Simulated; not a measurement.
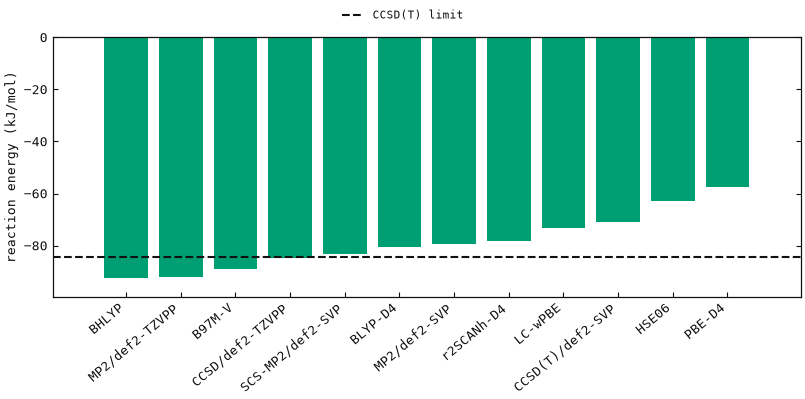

Electronic reaction energy of CH₇AlOSi ([CH3][Al]([OH])[SiH3]) + BH₂O₂Br (OB(O)Br) → BSiH₄O₂Br (OB(Br)O[SiH3]) + CH₅AlO ([CH3][AlH][OH]) (SMILES in brackets) at several levels (functionals in def2-TZVPP unless a basis is named), isolated molecules at PBE0-D4 triple-zeta geometries, minima by their frequencies, no zero-point or thermal terms. The line is frozen-core CCSD(T) at the basis limit (MP2 extrapolated from triple and quadruple zeta, plus CCSD(T) less MP2 in a smaller set). No dispersion term is added to BHLYP, LC-wPBE and HSE06. The distance of MP2/def2-TZVPP, CCSD/def2-TZVPP, SCS-MP2/def2-SVP, MP2/def2-SVP and CCSD(T)/def2-SVP to the limit includes basis error.

> Which level comes closest to the line (CCSD(T) limit), and which misses most?

Closest CCSD/def2-TZVPP (−84.6 kJ/mol), against −84.4 kJ/mol; farthest PBE-D4 (−57.4 kJ/mol).

> Give the values.

```csv
level,kJ/mol,less CCSD(T) limit
BHLYP,−92.4,−7.9
MP2/def2-TZVPP,−92.0,−7.5
B97M-V,−88.9,−4.5
CCSD/def2-TZVPP,−84.6,−0.2
SCS-MP2/def2-SVP,−83.1,1.4
BLYP-D4,−80.4,4.0
MP2/def2-SVP,−79.3,5.1
r2SCANh-D4,−78.2,6.2
LC-wPBE,−73.1,11.3
CCSD(T)/def2-SVP,−70.8,13.6
HSE06,−63.0,21.5
PBE-D4,−57.4,27.1
CCSD(T) limit,−84.4,0.0
```

Known limits of this run: no scalar relativity up to krypton; outer-core shells are correlated without core-valence functions, which makes the correlated values less sure; one conformer of each flexible molecule.
